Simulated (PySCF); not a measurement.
## Electronic structure of C9H10Si (SMILES C=C1[SiH2][C@H]1c1ccccc1) in real space

```xyz
20

C    -2.4704   -1.7730   -0.0161
C    -2.2009   -0.4893   -0.0958
Si   -2.4315    1.2971    0.3303
C    -1.1384    0.3567   -0.7503
C     0.2661    0.2155   -0.3474
C     1.2893    0.6213   -1.2026
C     2.6143    0.5146   -0.8249
C     2.9466   -0.0013    0.4164
C     1.9394   -0.4070    1.2766
C     0.6146   -0.2974    0.9013
H    -1.8627   -2.5142   -0.5174
H    -3.3112   -2.1495    0.5460
H    -3.4400    2.0671   -0.3764
H    -1.9986    1.7740    1.6307
H    -1.2582    0.4652   -1.8253
H     1.0384    1.0221   -2.1755
H     3.3926    0.8325   -1.5041
H     3.9819   -0.0885    0.7112
H     2.1904   -0.8143    2.2458
H    -0.1669   -0.6212    1.5744
```

Geometry: GFN2-xTB.

Method: PBE0/pcSseg-1, SCF density, gas phase, non-relativistic in PySCF 2.14.0.

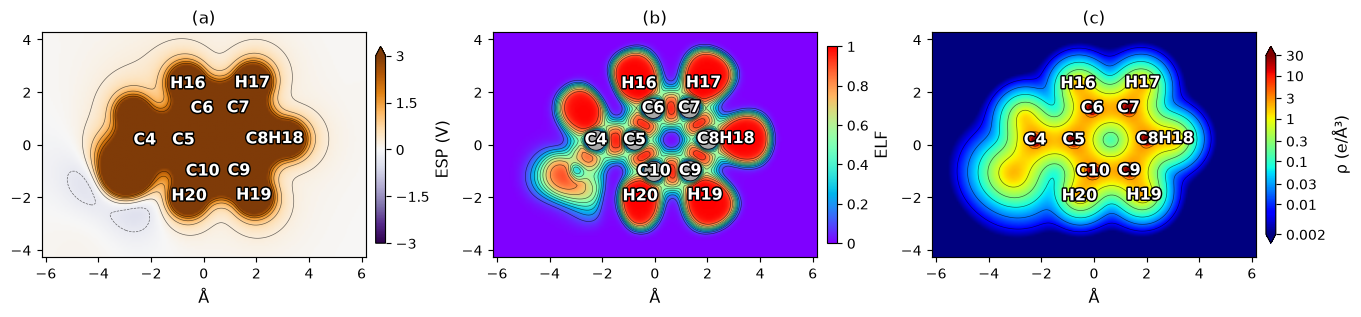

Figure 1. (a) electrostatic potential; (b) electron localisation function; (c) electron density on the plane of atoms C5, C10 and H20. Grey discs cover the atomic cores in the ELF map.

> What does the map show?

- The plane passes through C and H nuclei.
- C–H (1.08 Å): the density is about 2 e/Å³ at the midpoint; the ELF climbs to about 1 towards the hydrogen, as it does in any bond to H; an ordinary covalent bond to hydrogen.
- C–C (1.38 Å): ρ is about 2.1 e/Å³ halfway; the ELF peaks at about 0.95 between the atoms: localised, covalent bonding.
- C–C (1.47 Å): the density is about 1.8 e/Å³ at the midpoint; the ELF peaks at about 0.95 between the atoms; a covalent bond.
- In this plane, outside the dense part of the molecule, the potential is most negative (−0.4 V) near C2, which lies off the plane.

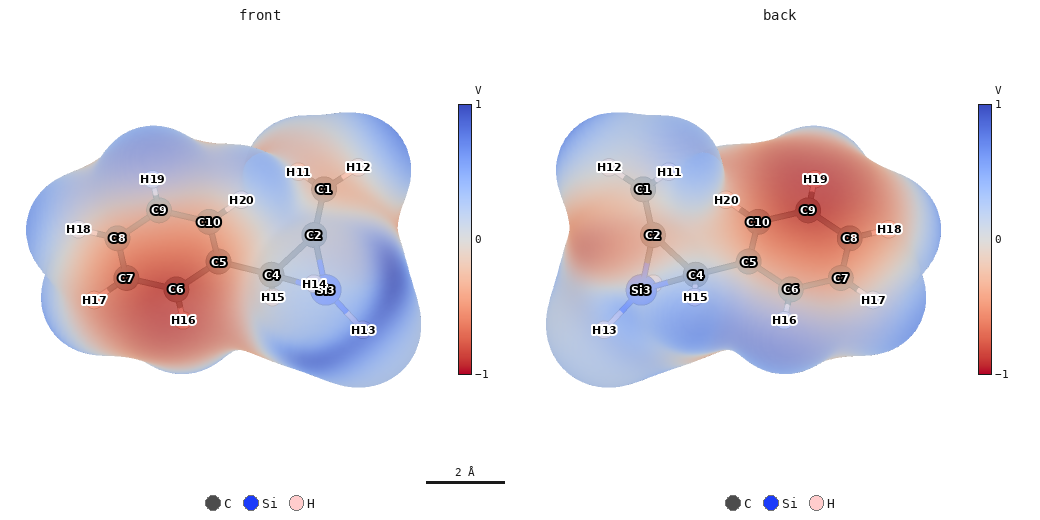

Figure 2. The molecular electrostatic potential painted on the density surface at 0.001 e/bohr³, seen from the front and from behind; the colour scale runs from red (negative) to blue (positive).

> Describe the electrostatic potential map.

The most negative region (about −0.9 V) lies over the π face of the C atoms, the most positive (about +0.8 V) over Si3.

> What dipole moment does the calculation give?

Its dipole moment is 0.76 D.

The PBE0/pcSseg-1 NMR shielding run behind this (20 atoms in its input) took 2.2 min (wall time) on one thread of AMD EPYC, with a peak memory of 1 GiB. The host was shared with other jobs, which can slow a run.
